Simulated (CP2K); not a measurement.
# B3H3O3 (SMILES B1OBOBO1), step by step

Aim: a geometry optimisation (PM3), then the harmonic vibrations of B3H3O3. 

Program for the calculation: CP2K 2026.2.

3 further runs of the same task are left out: 1 that didn't finish, 2 set aside as unsound or not needed.

## 1. The system as given

B3H3O3 has 9 atoms, charge 0, and is taken as a singlet. As SMILES, `B1OBOBO1`. All atoms were displaced at random from a relaxed shape. The run starts from this shape.

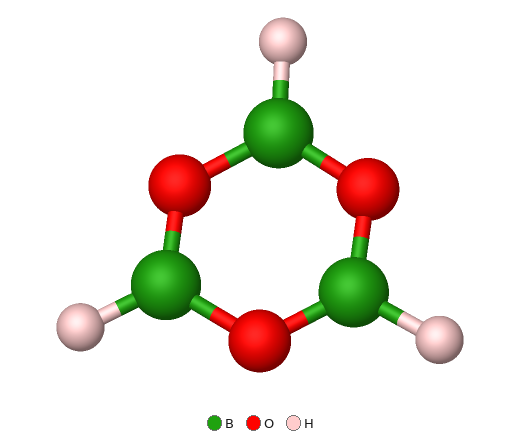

Viewed from a chosen angle; boron green, oxygen red, hydrogen pink.

## 2. A geometry optimisation at PM3 (run 1)

molecule.inp

```
&FORCE_EVAL
 METHOD Quickstep
 &DFT
  # Quickstep
  &QS
   METHOD PM3
   EPS_DEFAULT 1.0E-10
   &SE
    &COULOMB
     CUTOFF [angstrom] 50
     RC_RANGE [angstrom] 0
    &END
    &EXCHANGE
     CUTOFF [angstrom] 50
     RC_RANGE [angstrom] 0
    &END
   &END
  &END
  # cluster boundary conditions
  &POISSON
   PERIODIC NONE
   POISSON_SOLVER ANALYTIC
  &END
  &SCF
   SCF_GUESS ATOMIC
   EPS_SCF 1.0E-07
   MAX_SCF 100
   ADDED_MOS 8
   &DIAGONALIZATION
    ALGORITHM STANDARD
   &END
   &MIXING
    METHOD DIRECT_P_MIXING
    ALPHA 0.4
   &END
  &END
  # extra output
  &PRINT
   &MOMENTS
    PERIODIC F
    REFERENCE COM
    MAX_MOMENT 1
   &END
   &MULLIKEN OFF
   &END
   &HIRSHFELD OFF
   &END
  &END
 &END
 # structure
 &SUBSYS
  &CELL
   ABC 15.7 16.2 13.9
   PERIODIC NONE
  &END
  &COORD
   B      1.299228     0.114213    -0.438320
   O      0.598519    -1.068519    -0.618688
   B     -0.688402    -1.100198    -0.215438
   O     -1.302877    -0.147888     0.474673
   B     -0.606028     1.098355     0.650325
   O      0.637001     1.175296     0.179550
   H      2.442984     0.226703    -0.738859
   H     -1.281046    -2.224246    -0.405202
   H     -1.138295     2.014030     1.191639
  &END
  &TOPOLOGY
   &CENTER_COORDINATES
   &END
  &END
 &END
&END

# ionic moves
&MOTION
 &GEO_OPT
  OPTIMIZER BFGS
  MAX_ITER 100
  MAX_FORCE 1.0E-04
  RMS_FORCE 6.7E-05
 &END
 # extra output
 &PRINT
  &TRAJECTORY
   &EACH
    GEO_OPT 1
   &END
  &END
  &FORCES ON
   &EACH
    GEO_OPT 1
   &END
  &END
  &RESTART OFF
  &END
  &RESTART_HISTORY OFF
  &END
 &END
&END

&GLOBAL
 PROJECT molecule
 RUN_TYPE GEO_OPT
 PRINT_LEVEL LOW
&END
```

Command:

```bash
$ OMP_NUM_THREADS=1 cp2k.psmp -i molecule.inp -o molecule.out
```

The program printed, shortened:

```text
CP2K| version string:                                       CP2K version 2026.2
[...]
 GLOBAL| Method name                                                        CP2K
[...]
 GLOBAL| Run type                                                        GEO_OPT
[...]
                             - Atoms:                                          9
[...]
                             - Spherical basis functions:                     27
[...]
 Number of electrons:                                                         30
[...]
     1 P_Mix/Diag. 0.40E+00    0.0     0.63701056       -33.7111939278 -3.37E+01
[...]
  *** SCF run converged in    18 steps ***
[...]
 ENERGY| Total FORCE_EVAL ( QS ) energy [hartree]            -40.719841123762521
[...]
 OPT| Step number                                                              0
[...]
 OPT| Total energy [hartree]                                      -40.7198411238
[...]
 OPT| Step number                                                             11
[...]
 OPT| Total energy [hartree]                                      -40.7287238657
[...]
 OPT| Step number                                                             12
[...]
 OPT| Total energy [hartree]                                      -40.7287245030
[...]
 ***                    GEOMETRY OPTIMIZATION COMPLETED                      ***
[...]
     9 DIIS/Diag.  0.46E-07    0.0     0.00000006       -40.7287245030 -7.82E-14
  *** SCF run converged in     9 steps ***
  Core-core repulsion energy [eV]:                           2306.71149204872700
  Core Hamiltonian energy [eV]:                             -1820.59890433254282
  Two-electron integral energy [eV]:                        -3188.79508831208068
  Electronic energy [eV]:                                   -3414.99644848858316
  Total energy [eV]:                                        -1108.28495643985593
  Atomic reference energy [eV]:                              1095.75584351668567
  Heat of formation [kcal/mol]:                              -288.92823074776504
[...]
 SE_DIPOLE| Moment [Debye]         -0.00058675       0.00144555      -0.00207142
 SE_DIPOLE| Derivative [a.u.]       0.00000000       0.00000000       0.00000000
 ENERGY| Total FORCE_EVAL ( QS ) energy [hartree]            -40.728724503029142
[...]
```

It took 0.42 s on 1 thread of Arm Neoverse V2, shared host.

Step by step:

```tsv
step	energy from the first frame kept (eV)	largest force (eV/Å)
1	0.0000	1.3193
2	-0.0406	0.4848
3	-0.0510	0.2802
4	-0.0549	0.1298
5	-0.0555	0.1094
6	-0.0560	0.0400
7	-0.0561	0.0251
8	-0.0562	0.0349
9	-0.0563	0.0525
10	-0.0564	0.0481
11	-0.0565	0.0237
12	-0.0565	0.0044
13	-0.0565	0.0044
```

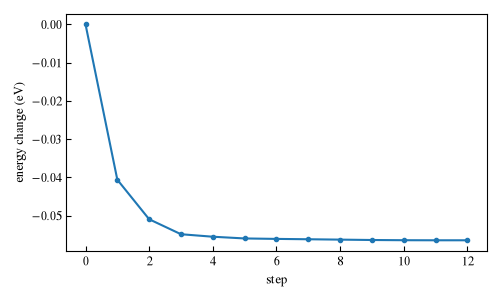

Energy along the run.

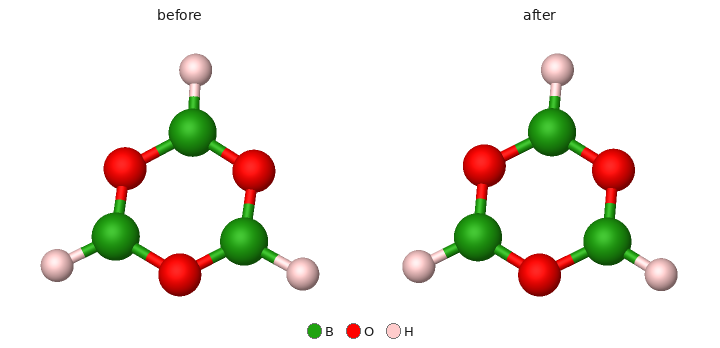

Before and after, at one scale.

After the run. Bond lengths: B1–O2 1.378 Å, O2–B3 1.378 Å, B3–O4 1.378 Å, O4–B5 1.378 Å, B1–O6 1.378 Å, B5–O6 1.378 Å, B1–H7 1.202 Å, B3–H8 1.203 Å, B5–H9 1.203 Å. Some angles: B1–O2–B3 120.2°, O2–B1–O6 119.8°, O2–B3–O4 119.8°, B3–O4–B5 120.2°, O4–B5–O6 119.8°, B1–O6–B5 120.2°, O2–B1–H7 120.1°, O6–B1–H7 120.1°, O2–B3–H8 120.0°, O4–B3–H8 120.1°.

## 3. Vibrational wavenumbers at PM3 (run 2)

molecule.xyz

```xyz
9

B      8.582840     8.331057     6.309796
O      7.892299     7.156699     6.104575
B      6.586196     7.038453     6.526168
O      5.971341     8.097703     7.157391
B      6.657846     9.274301     7.363227
O      7.963693     9.388742     6.939138
H      9.722312     8.432960     5.939470
H      5.984628     6.013613     6.342205
H      6.119345    10.200022     7.910186
```

job.py

```python
import numpy as np
from ase.io import read
from ase.calculators.cp2k import CP2K
from ase.vibrations import Vibrations
from ase.thermochemistry import IdealGasThermo

atoms = read("molecule.xyz")
atoms.set_cell([15.8, 16.2, 14.0])
atoms.center()
inp = """
&FORCE_EVAL
   METHOD QUICKSTEP
   &DFT
      # Quickstep
      &QS
         METHOD PM3
         EPS_DEFAULT 1.0E-10
         &SE
            &COULOMB
               CUTOFF [angstrom] 50
               RC_RANGE [angstrom] 0
            &END COULOMB
            &EXCHANGE
               CUTOFF [angstrom] 50
               RC_RANGE [angstrom] 0
            &END EXCHANGE
         &END SE
      &END QS
      &POISSON
         PERIODIC NONE
         POISSON_SOLVER ANALYTIC
      &END POISSON
      # SCF settings
      &SCF
         SCF_GUESS ATOMIC
         EPS_SCF 1.0E-08
         MAX_SCF 100
         ADDED_MOS 8
         &DIAGONALIZATION
            ALGORITHM STANDARD
         &END DIAGONALIZATION
         &MIXING
            METHOD DIRECT_P_MIXING
            ALPHA 0.4
         &END MIXING
      &END SCF
      &PRINT
         &MOMENTS
            PERIODIC F
            REFERENCE COM
            MAX_MOMENT 1
         &END MOMENTS
         &MULLIKEN OFF
         &END MULLIKEN
         &HIRSHFELD OFF
         &END HIRSHFELD
      &END PRINT
   &END DFT
   # atoms, cell and kinds
   &SUBSYS
   &END SUBSYS
&END FORCE_EVAL
"""
calc = CP2K(command="cp2k.psmp -s", label="job", inp=inp, basis_set=None, basis_set_file=None, potential_file=None, pseudo_potential=None, xc=None, cutoff=None, max_scf=None, charge=None, uks=False,
            force_eval_method=None, print_level="LOW", poisson_solver=None, stress_tensor=False)
atoms.calc = calc
energy = atoms.get_potential_energy()
print(f"energy {energy:.6f} eV")
vib = Vibrations(atoms, delta=0.005)
vib.run()
vib.summary()
modes = vib.get_energies()[-21:]
thermo = IdealGasThermo(vib_energies=modes, potentialenergy=energy, atoms=atoms, geometry="nonlinear", symmetrynumber=6, spin=0, ignore_imag_modes=True)
thermo.get_gibbs_energy(temperature=500, pressure=101325.0)
```

Command:

```bash
$ OMP_NUM_THREADS=1 python job.py
```

The program printed:

```text
energy -1108.284956 eV
---------------------
  #    meV     cm^-1
---------------------
  0    0.8i      6.6i
  1    0.5i      4.0i
  2    0.0i      0.1i
  3    0.0i      0.0i
  4    0.0       0.0
  5    0.5       3.7
  6   18.2     146.9
  7   18.2     147.1
  8   43.4     349.9
  9   53.7     433.4
 10   53.7     433.4
 11   83.7     675.4
 12   89.8     724.2
 13   89.8     724.3
 14   92.0     742.4
 15   96.0     774.5
 16   96.0     774.6
 17  102.3     825.4
 18  117.5     947.4
 19  127.7    1030.1
 20  131.2    1058.1
 21  131.2    1058.3
 22  162.5    1310.3
 23  162.5    1310.5
 24  313.6    2529.7
 25  313.7    2530.2
 26  315.0    2541.0
---------------------
Zero-point energy: 1.306 eV
Enthalpy components at T = 500.00 K:
===============================
Enthalpy components at T = 500.00 K:
===============================
E_pot              -1108.285 eV
E_ZPE                  1.306 eV
Cv_trans (0->T)        0.065 eV
Cv_rot (0->T)          0.065 eV
Cv_vib (0->T)          0.260 eV
-------------------------------
U                  -1106.590 eV
===============================
(C_v -> C_p)           0.043 eV
-------------------------------
H                  -1106.547 eV
===============================

Entropy components at T = 500.00 K and P = 101325.0 Pa:
=================================================
{"":15s}{"S":13s}     {"T*S:13s}
S_trans (1 bar)    0.0018115 eV/K        0.906 eV
S_rot              0.0010215 eV/K        0.511 eV
S_elec             0.0000000 eV/K        0.000 eV
S_vib              0.0008983 eV/K        0.449 eV
S (1 bar -> P)    -0.0000011 eV/K       -0.001 eV
-------------------------------------------------
S                  0.0037302 eV/K        1.865 eV
=================================================

Free energy components at T = 500.00 K and P = 101325.0 Pa:
=======================
    H      -1106.547 eV
 -T*S         -1.865 eV
-----------------------
    G      -1108.412 eV
=======================
```

job.out, shortened:

```text
CP2K| version string:                                       CP2K version 2026.2
[...]
 GLOBAL| Method name                                                        CP2K
[...]
 GLOBAL| Run type                                                   ENERGY_FORCE
[...]
 *** WARNING in qs_kind_types.F:2264 :: Information provided in the input ***
 *** file regarding BASIS for KIND <B> will be ignored!                   ***
 *** WARNING in qs_kind_types.F:2264 :: Information provided in the input ***
 *** file regarding BASIS for KIND <O> will be ignored!                   ***
 *** WARNING in qs_kind_types.F:2264 :: Information provided in the input ***
 *** file regarding BASIS for KIND <H> will be ignored!                   ***
[...]
                             - Atoms:                                          9
[...]
                             - Spherical basis functions:                     27
[...]
 Number of electrons:                                                         30
[...]
     1 P_Mix/Diag. 0.40E+00    0.0     0.63217801       -33.7428350772 -3.37E+01
[...]
  *** SCF run converged in    22 steps ***
[...]
 ENERGY| Total FORCE_EVAL ( QS ) energy [hartree]            -40.728724502956283
[...]
  *** SCF run converged in    17 steps ***
  Core-core repulsion energy [eV]:                           2307.24046757793076
  Core Hamiltonian energy [eV]:                             -1820.64123539252955
  Two-electron integral energy [eV]:                        -3189.76754973174866
  Electronic energy [eV]:                                   -3415.52501025840411
  Total energy [eV]:                                        -1108.28454268047335
  Atomic reference energy [eV]:                              1095.75584351668567
  Heat of formation [kcal/mol]:                              -288.91868922897521
[...]
 SE_DIPOLE| Moment [Debye]         -0.03145532      -0.00800786      -0.00029880
 SE_DIPOLE| Derivative [a.u.]       0.00000000       0.00000000       0.00000000
 ENERGY| Total FORCE_EVAL ( QS ) energy [hartree]            -40.728709297650965
[...]
     4 DIIS/Di
```

Run time: 2.3 s. Hardware: 1 thread of Arm Neoverse V2, shared host.

## 4. What came out

```
                                                          quantity             value
                               run 1, PM3: total energy at the end      -40.72872 Eh
                                         run 1, PM3: dipole moment            0.00 D
                                     run 1, PM3: heat of formation   -288.9 kcal/mol
                            run 2, PM3: lowest harmonic wavenumber          147 cm⁻¹
                           run 2, PM3: highest harmonic wavenumber         2541 cm⁻¹
                                     run 2, PM3: zero-point energy      126.0 kJ/mol
run 2, PM3: ideal-gas entropy at 500 K (symmetry number 6 as used)  86.0 cal/(mol K)
```

In words: The optimisation (run 1, PM3) took 12 steps. All 21 modes (run 2, PM3) are real, so the shape is a minimum at this level.
